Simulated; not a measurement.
# SnS2/SnS2/SnS2 (1T multilayer): band gap by G0W0 on PBE, part 2 of 2

How far does one-shot GW move the PBE gap of SnS2/SnS2/SnS2 (1T multilayer)?

PBE, then G0W0 on it, plane waves, PAW. Known limits of the many-body steps: not at the basis limit; coarse mesh for a sheet; no spin-orbit coupling.

So far. Step 3 (Bands along the symmetry lines): The gap is indirect, with the least direct gap 0.25 eV higher.

## Step 4: One-shot GW

Now the one-shot GW correction: screening in the RPA, then the self-energy of the levels asked for. This step takes PAW set soft_1 files.

This step: G0W0 on PBE, plane waves, PAW; PAW set soft_1.

File input.yaml:

```yaml
crystal:
  lattice:
    - [3.6694290273, 0.0, 0.0]
    - [-1.8347145136, 3.177818755, 0.0]
    - [0.0, 0.0, 52.4]
  atoms:
    - { symbol: Sn, position: [0.0, 0.0, 0.3889568401] }
    - { symbol: S, position: [0.3333333333, 0.6666666667, 0.4171788905] }
    - { symbol: S, position: [0.6666666667, 0.3333333333, 0.3606875406] }
    - { symbol: Sn, position: [0.0, 0.0, 0.5] }
    - { symbol: S, position: [0.3333333333, 0.6666666667, 0.5282058993] }
    - { symbol: S, position: [0.6666666667, 0.3333333333, 0.4717941007] }
    - { symbol: Sn, position: [0.0, 0.0, 0.6110431599] }
    - { symbol: S, position: [0.3333333333, 0.6666666667, 0.6393124594] }
    - { symbol: S, position: [0.6666666667, 0.3333333333, 0.5828211095] }
  periodic: [true, true, false]
kpoints:
  mp_grid: { grid: [6, 6, 1] }
hamiltonian:
  xc: pbe
  pseudopotentials: { kind: paw, paw: { folder: soft_1 } }
scf:
  occupations: { method: fixed }
  convergence: { dr2_threshold: 1.0e-10 }
gw:
  n_empty_bands: 812
  ecut_chi: 70.0
  qp_bands: [v3, c3]
  qp_kpoints: band_edges
  screening: { model: contour_deformation }
```

Launch:

```bash
dft run input.yaml --threads 3 --pin off --max-ram 92160MiB --backend cuda --events-out ev --progress --plain --runs-dir out --devices 1 --max-vram 13GiB
```

Numbers of over 12 decimals in the logs are rounded to 6 here.

Log:

```text
GPUs: using 1 of 1 available (devices: 1).
[...]
GPU FFT provider: cuFFT
GPU libraries: cuBLAS 13.8.2, cuFFT 12.4.0, cuSOLVER 12.3.4
Crystal: 9 atoms, lattice volume = 611.025 Å³
Basis set: ecut = 420 eV, 11923 PW (Γ)
Bands: 48, of which v1, the nominal top of the filled ones, is band 39 counted from 1 (38 counted from 0)
Symmetry: 12 space group operations
[...]
k-points: 7 of 36
[...]
GPU buffer pool allocated for 225000 grid points (all kernels)
[...]
SCF iter   1: F=—  HF=-23490.060615 eV  |F-HF|=—  |Δ(HF+E_count)|=         —  Δρ=2.34e-2  dr2=5.34e0  ethr=3.10e-3  ⟨swp⟩=8.0  Hψ=1699  notcnv=0  defer=45
[...]
SCF iter  13: F=-23488.525537 eV  HF=-23488.525537 eV  |F-HF|=3.75e-10  |Δ(HF+E_count)|=  2.58e-10  Δρ=5.66e-8  dr2=4.41e-11  ethr=1.00e-12  ⟨swp⟩=24.7  Hψ=2829  notcnv=0
SCF 1 converged in 13 iterations: F = -23488.525537 eV  dr2 = 4.41e-11
[...]
the band table was solved once the SCF had ended and its energy, with any forces and stress, was formed, with the checks that follow a solve (1891 applications of the Hamiltonian). They found nothing against the state; the energy, forces and stress were not computed again (output.eigenvalues in the input reference)
[...]
G₀W₀ screening: q 1/7
[... further progress lines ...]
SCF converged after 13 iterations
Free energy (F): -23488.525537 eV
[...]
Internal energy: -23488.525537 eV  (E = F + TS)
E sigma→0 (E₀):  -23488.525537 eV
Fermi energy:    -6.728829 eV
[...]
--- Band table (eV; the first three rows and the last of 7) ---
  k-point 0: bands = [... 35 lower, -6.8876, -6.8735, -6.8487, -6.8487, -4.6452, -4.1975, -3.7552, -2.9804, ... 5 higher]
  k-point 1: bands = [... 35 lower, -6.9062, -6.8004, -6.7552, -6.7288, -3.9842, -3.8453, -3.7107, -2.1710, ... 5 higher]
  k-point 2: bands = [... 35 lower, -7.1021, -6.9813, -6.9557, -6.8424, -4.8884, -4.6569, -4.4921, -1.9340, ... 5 higher]
  k-point 6: bands = [... 35 lower, -7.4329, -7.4329, -7.0432, -7.0432, -4.5342, -4.1428, -3.7568, -1.1105, ... 5 higher]
--- G₀W₀: contour deformation, 6 samples at zero and on the imaginary axis and 1 off it, 36 q-points, 812 empty bands' worth ---
  eigenvalues of the whole cell's RPA ε∞ on this k-mesh (on a slab, of 1 + 4πα/V) = 1.2748, 3.5504, 3.5504; static W/v taken at q = 0 is 0.410887
  bands read: the sum over 851 bands ends inside a degenerate multiplet in 1 slot, whose members it reads at an even weight; the widest, k=0: bands 851 to 852 (counted from 1) at 1/2 each
  gw.qp_kpoints: band_edges: 7 of 7 stored k-points solved, in 1 pass; an edge of the gap read off the rows below is read off those points alone
    ik  band        ε_KS         Σx   Σc(E_QP)       V_xc       Z   E_QP_lin       E_QP  E_QP is
     0    37     -6.8735   -17.8547     2.2272   -15.2380  0.7303    -7.2668    -7.2631  root
     0    38     -6.8487   -18.2987     1.9760   -15.9669  0.7323    -7.2073    -7.2044  root
     0    39     -6.8487   -18.2987     1.9760   -15.9669  0.7323    -7.2073    -7.2044  root
     0    40     -4.6452   -11.7492    -3.0950   -15.4099  0.7755    -4.0751    -4.0796  root
     0    41     -4.1975   -11.8598    -3.1493   -15.6484  0.7674    -3.5509    -3.5583  root
     0    42     -3.7552   -12.0741    -3.3846   -16.1357  0.7608    -3.0684    -3.0782  root
     1    37     -6.8004   -18.2119     1.9936   -15.8431  0.7303    -7.1788    -7.1755  root
     1    38     -6.7552   -18.1318     2.2396   -15.4908  0.7314    -7.1603    -7.1565  root
     1    39     -6.7288   -18.2710     1.9702   -15.9481  0.7338    -7.0842    -7.0816  root
     1    40     -3.9842   -11.6522    -3.3498   -15.6736  0.7574    -3.3030    -3.3127  root
     1    41     -3.8453   -11.7932    -3.3875   -15.8889  0.7523    -3.1249    -3.1371  root
     1    42     -3.7107   -11.9202    -3.4754   -16.1032  0.7510    -2.9902    -3.0031  root
     2    37     -6.9813   -17.9814     2.2811   -15.2702  0.7281    -7.4162    -7.4113  root
     2    38     -6.9557   -18.1414     2.0659   -15.6759  0.7277    -7.3593    -7.3553  root
     2    39     -6.8424   -18.2351     2.0251   -15.8389  0.7320    -7.2166    -7.2135  root
     2    40     -4.8884   -10.8920    -3.1097   -14.5806  0.7656    -4.3043    -4.3095  root
     2    41     -4.6569   -10.8808    -3.1943   -14.6984  0.7612    -4.0265    -4.0337  root
     2    42     -4.4921   -10.7557    -3.3213   -14.6833  0.7629    -3.8787    -3.8858  root
     3    37     -7.2149   -18.0316     2.1960   -15.4290  0.7251    -7.6260    -7.6215  root
     3    38     -7.0552   -18.1260     2.1086   -15.6059  0.7261    -7.4711    -7.4667  root
     3    39     -6.9279   -18.2280     2.0597   -15.7868  0.7308    -7.3129    -7.3094  root
     3    40     -5.2014   -10.9178    -3.0046   -14.4716  0.7660    -4.6479    -4.6522  root
     3    41     -5.1910   -10.6995    -3.0217   -14.2835  0.7661    -4.6238    -4.6286  root
     3    42     -5.0030   -11.0506    -3.0119   -14.6135  0.7656    -4.4474    -4.4521  root
     4    37     -7.2635   -17.7659     2.3413   -14.9583  0.7230    -7.7362    -7.7298  root
     4    38     -6.8893   -18.0972     2.2155   -15.4608  0.7284    -7.3146    -7.3102  root
     4    39     -6.7396   -18.2043     2.2003   -15.6059  0.7310    -7.1414    -7.1377  root
     4    40     -3.9462   -11.8163    -3.3968   -15.8952  0.7512    -3.2537    -3.2641  root
     4    41     -3.9129   -11.7519    -3.4001   -15.8750  0.7468    -3.1762    -3.1901  root
     4    42     -3.9098   -11.6710    -3.4208   -15.8110  0.7472    -3.1772    -3.1906  root
     5    37     -7.2614   -17.7197     2.3123   -14.9526  0.7217    -7.7224    -7.7162  root
     5    38     -7.0247   -17.9846     2.2324   -15.3251  0.7264    -7.4565    -7.4517  root
     5    39     -6.9978   -18.1006     2.2879   -15.3844  0.7271    -7.4308    -7.4261  root
     5    40     -4.4544   -11.3571    -3.1764   -15.1645  0.7568    -3.8158    -3.8234  root
     5    41     -4.3549   -11.3488    -3.2328   -15.2518  0.7531    -3.6748    -3.6848  root
     5    42     -4.2225   -11.4962    -3.3188   -15.4854  0.7520    -3.5421    -3.5521  root
     6    37     -7.4329   -17.7178     2.4119   -14.8255  0.7161    -7.9211    -7.9132  root
     6    38     -7.0432   -18.0380     2.2618   -15.3547  0.7265    -7.4692    -7.4646  root
     6    39     -7.0432   -18.0380     2.2618   -15.3547  0.7265    -7.4692    -7.4646  root
     6    40     -4.5342   -10.7503    -3.2099   -14.5694  0.7597    -3.9184    -3.9250  root
     6    41     -4.1428   -11.1388    -3.3720   -15.2073  0.7491    -3.4348    -3.4464  root
     6    42     -3.7568   -11.6416    -3.6074   -15.9839  0.7392    -3.0046    -3.0219  root
```

Wall time 70 s (1 × NVIDIA H100 80GB HBM3 (shared by 6 runs) with 3 threads of AMD EPYC 7R13 (Zen 3), shared host); peak memory 3.4 GiB; 1.9 min of CPU time.

Numbers from this step:

```yaml
bands_summed: 851
plane_waves_in_the_screening_matrix: 869
q_points_in_the_mesh: 36
g0w0_gap_on_the_mesh: 2.429 eV
k_of_the_valence_top: 0, 0.1667, 0
k_of_the_conduction_bottom: 0, -0.5, 0
starting_gap_on_the_mesh: 1.527 eV
z_at_the_valence_top: 0.7338
z_at_the_conduction_bottom: 0.7660
least_direct_g0w0_gap_on_the_computed_points: 2.657 eV
```

The gap on the mesh goes from 1.53 eV to 2.43 eV, a correction of +0.90 eV. Between the two edge states, bare exchange in place of the xc potential would open the gap by 5.88 eV, and correlation takes back 4.97 eV. The start differs from the 1.47 eV found before because this mesh misses an edge.

Limits: finite bands, cutoff and mesh; coarse mesh for a sheet; no spin-orbit coupling. v1 is the top filled band, c1 the lowest empty one. Levels before and after the correction, in eV, zero at the valence-band top of each column:

```
           conduction bottom  valence top
Kohn-Sham               1.53         0.00
     G0W0               2.43         0.00
```

```
                    level  occupation  energy (eV)
Kohn-Sham  (0 0.167 0) v3           2       -0.072
Kohn-Sham  (0 0.167 0) v2           2       -0.026
Kohn-Sham  (0 0.167 0) v1           2        0.000
Kohn-Sham  (0 0.167 0) c1           0        2.745
Kohn-Sham  (0 0.167 0) c2           0        2.884
Kohn-Sham  (0 0.167 0) c3           0        3.018
Kohn-Sham   (0 -0.5 0) v3           2       -0.486
Kohn-Sham   (0 -0.5 0) v2           2       -0.326
Kohn-Sham   (0 -0.5 0) v1           2       -0.199
Kohn-Sham   (0 -0.5 0) c1           0        1.527
Kohn-Sham   (0 -0.5 0) c2           0        1.538
Kohn-Sham   (0 -0.5 0) c3           0        1.726
     G0W0  (0 0.167 0) v3           2       -0.094
     G0W0  (0 0.167 0) v2           2       -0.075
     G0W0  (0 0.167 0) v1           2        0.000
     G0W0  (0 0.167 0) c1           0        3.769
     G0W0  (0 0.167 0) c2           0        3.944
     G0W0  (0 0.167 0) c3           0        4.078
     G0W0   (0 -0.5 0) v3           2       -0.540
     G0W0   (0 -0.5 0) v2           2       -0.385
     G0W0   (0 -0.5 0) v1           2       -0.228
     G0W0   (0 -0.5 0) c1           0        2.429
     G0W0   (0 -0.5 0) c2           0        2.453
     G0W0   (0 -0.5 0) c3           0        2.630
```

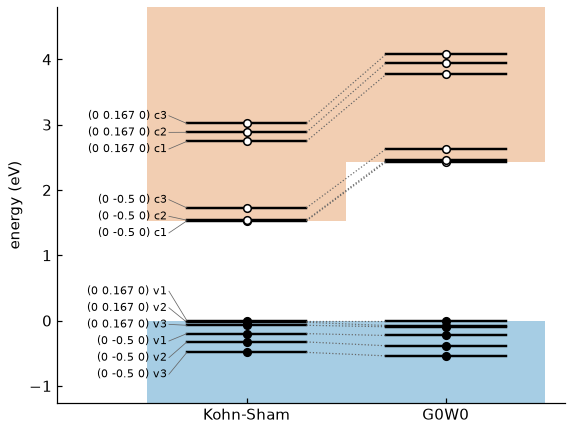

Levels before and after the correction. Shaded: valence and conduction bands. Filled marks are occupied levels, open marks empty ones.

The parts of the quasiparticle energy at the two band edges (eV; QP = start + Σx + Σc − Vxc):

```
 run               edge  start      Σx     Σc     Vxc     Z     QP
G0W0        valence top  -6.73  -18.27   1.97  -15.95  0.73  -7.08
G0W0  conduction bottom  -5.20  -10.92  -3.00  -14.47  0.77  -4.65
```

The mesh misses an edge: the PBE gap is 1.53 eV on it and 1.47 eV over path and its own mesh together. Taking the shift of +0.90 eV as rigid gives 2.37 eV for the zone.

## Step 5: What spin-orbit coupling does to the gap

The many-body steps leave out spin-orbit coupling, so its effect is taken from a two-component run, with twice the bands.

This step: DFT, PBE with spin-orbit coupling, plane waves, PAW; PAW set soft_1.

Changes to input.yaml since step 4:

```diff
@@ -18,13 +18,26 @@
   mp_grid: { grid: [6, 6, 1] }
+  band_path:
+    path:
+      - [0.0, 0.0, 0.0]
+      - [0.5, 0.0, 0.0]
+      - [0.3333333333, 0.3333333333, 0.0]
+      - [0.1, 0.1, 0.0]
+      - [0.45, 0.0, 0.0]
+    npoints: 1
 hamiltonian:
   xc: pbe
-  pseudopotentials: { kind: paw, paw: { folder: soft_1 } }
+  pseudopotentials: { kind: paw_fr, paw: { folder: soft_1 } }
 scf:
   occupations: { method: fixed }
-  convergence: { dr2_threshold: 1.0e-10 }
-gw:
-  n_empty_bands: 812
-  ecut_chi: 70.0
-  qp_bands: [v3, c3]
-  qp_kpoints: band_edges
-  screening: { model: contour_deformation }
+  n_extra_bands: 14
+magnetization:
+  noncollinear: true
+  spin_orbit: true
+output:
+  eigenvalues: true
+  forces: true
+  stress: true
+  write_density: true
+  write_potential: true
+  elf: true
+  volumetric_format: npy
```

Log:

```text
[...]
GPUs: using 1 of 1 available (devices: 1).
[...]
non-collinear run that drives no moment, with spin-orbit: no starting moment large enough to seed its density (crystal.atoms[].spin), no starting occupations that ask for one, no magnetisation constraint and no magnetic field, so the semilocal B_xc is pinned to zero
[...]
GPU FFT provider: cuFFT
GPU libraries: cuBLAS 13.8.2, cuFFT 12.4.0, cuSOLVER 12.3.4
Crystal: 9 atoms, lattice volume = 611.025 Å³
Basis set: ecut = 420 eV, 11923 PW (Γ), exchange–correlation on 50×50×720 points (8 copies of the dense FFT grid, shifted against one another)
Bands: 92, of which v1, the nominal top of the filled ones, is band 78 counted from 1 (77 counted from 0)
Symmetry: 12 space group operations + 12 with time reversal
[...]
k-points: 7 of 36
Projection manifold: j_resolved (fully-relativistic pseudo-atomic orbitals)
[...]
GPU buffer pool allocated for 225000 grid points (all kernels)
[...]
SCF iter   1: F=—  HF=-23496.479961 eV  |F-HF|=—  |Δ(HF+E_count)|=         —  Δρ=2.35e-2  dr2=5.37e0  dr2_m=0.00e0 (ungated)  ethr=3.10e-3  |M|=0.00e0 ∫|m|=0.00e0 μB  |m|>n=0.0e0 m-floor=0.0e0 τ_xc=0.0e0  β_m=0.30  ⟨swp⟩=7.3  Hψ=1806  notcnv=0  defer=64
[...]
spin=Noncollinear: Resta preconditioning applied to the charge; magnetization (m_x, m_y, m_z) channels mix plain (no charge-response kernel on spin).
[...]
site 5: m = (+0.0000, +0.0000, +0.0000) μB, |m| = 0.0000 μB  (R = 1.07 Å)
  site 6: m = (+0.0000, +0.0000, +0.0000) μB, |m| = 0.0000 μB  (R = 1.07 Å)
  site 7: m = (+0.0000, +0.0000, +0.0000) μB, |m| = 0.0000 μB  (R = 1.07 Å)
  site 8: m = (+0.0000, +0.0000, +0.0000) μB, |m| = 0.0000 μB  (R = 1.07 Å)
Free energy (F): -23494.966040 eV
[...]
Internal energy: -23494.966040 eV  (E = F + TS)
E sigma→0 (E₀):  -23494.966040 eV
Fermi energy:    -6.712822 eV
[...]
--- Forces (eV/Å), atoms counted from 1 ---
  atom   1  Sn    -0.00000000    -0.00000000    -0.06772180
  atom   2  S     -0.00000000     0.00000000    -0.02600401
  atom   3  S      0.00000000    -0.00000000    -0.08396418
  atom   4  Sn     0.00000000     0.00000000     0.00000000
  atom   5  S      0.00000000     0.00000000    -0.01207287
  atom   6  S      0.00000000    -0.00000000     0.01207287
  atom   7  Sn     0.00000000     0.00000000     0.06772180
  atom   8  S     -0.00000000     0.00000000     0.08396418
  atom   9  S      0.00000000    -0.00000000     0.02600401
  max |Σ_I F_I| component: 1.84e-17 eV/Å
--- 2D stress c σ (N/m, compression-positive) ---
        3.789303       0.000000       0.000000
       -0.000000       3.789303       0.000000
        0.000000       0.000000       0.000000
  P = ½ c Tr σ = 3.7893 N/m
--- Band table (eV; the first three rows and the last of 7) ---
  k-point 0: bands = [... 74 lower, -6.8607, -6.8607, -6.8235, -6.8235, -4.6396, -4.6396, -4.1923, -4.1923, ... 10 higher]
  k-point 1: bands = [... 74 lower, -6.7640, -6.7640, -6.7128, -6.7128, -3.9824, -3.9824, -3.8427, -3.8427, ... 10 higher]
  k-point 2: bands = [... 74 lower, -6.9493, -6.9493, -6.8376, -6.8376, -4.8839, -4.8839, -4.6532, -4.6532, ... 10 higher]
  k-point 6: bands = [... 74 lower, -7.0489, -7.0489, -7.0348, -7.0348, -4.5297, -4.5297, -4.1384, -4.1384, ... 10 higher]
[key lines of the parts left out:]
SCF converged after 12 iterations
Magnetization: |M| = 0.0000 μB,  M = (+0.0000, +0.0000, +0.0000) μB
```

Wall time 9.7 s (1 × NVIDIA H100 80GB HBM3 (shared by 6 runs) with 3 threads); peak memory 1.5 GiB; 13 s of CPU time.

Numbers from this step:

| Quantity | Value |
| --- | --- |
| gap | 1.474 eV |
| valence top at | k = (0.100, 0.100, 0.000) |
| conduction bottom at | k = (0.450, 0.000, 0.000) |
| least direct gap | 1.720 eV |
| cell height | 52.4 Å |
| thickness between outer atoms | 14.60 Å |
| ionisation potential (top face) | 6.670 eV |
| electron affinity (top face) | 5.196 eV |

The gap is that of PBE.

With spin-orbit coupling the PBE gap goes from 1.472 eV to 1.474 eV, a change of +0.002 eV, read at the same corners and edge points and on the mesh. Added to the G0W0 gap, 2.374 eV (2.429 eV on the mesh, less 0.055 eV for edges off it), it gives 2.376 eV.

## Step 6: Outcome

| Quantity | Value |
| --- | --- |
| PBE gap | 1.47 eV, indirect |
| G0W0 gap on the mesh | 2.43 eV, from k = (0.000, 0.167, 0.000) to k = (0.000, -0.500, 0.000) |
| G0W0 gap over the zone (rigid shift) | 2.37 eV |
| with the spin-orbit change | 2.38 eV |
| GW settings | 6×6×1 mesh, 812 empty bands, screening to 70 eV, PAW set soft_1 files |
| known limits | not at the basis limit; coarse mesh for a sheet |

G0W0 changes the gap by +0.90 eV, from 1.53 eV to 2.43 eV on the mesh: the valence edge shifts by −0.35 eV and the conduction edge by +0.55 eV on the run's own scale; in a sheet such absolute shifts are far from their band limit. Z is 0.73 and 0.77 at the edges, as usual for well-defined quasiparticles. The GW step took 70 s, about 6.8 times the 10 s of the PBE step. The run is at finite bands, cutoff and mesh; with a second rung (364 bands and 38 eV gave 2.44 eV, 851 bands and 70 eV 2.43 eV), a line in one over the bands estimates the limit at 2.42 eV on this mesh. The mesh in the plane is coarse for a sheet; gap and any exciton binding can still move on denser ones.

[Paths, hosts, dates, memory and timing lines, banners, echoed tables and standing remarks are left out of the program output.]

[Logs are printed without paths, hosts, clocks, repeated set-up lines and the standing remarks that a program may print on its own settings, such as how far it seeks lower states.]

[Runs of the session that timed out or met a known fault of the program may be left out.]

[Cells called generated may have been cut or substituted from an entry of the Crystallography Open Database or the Materials Project.]

[Hosts, paths, dates, database ids (printed as entryN), source tags and the programs' standing remarks are cut or masked in the printed files.]
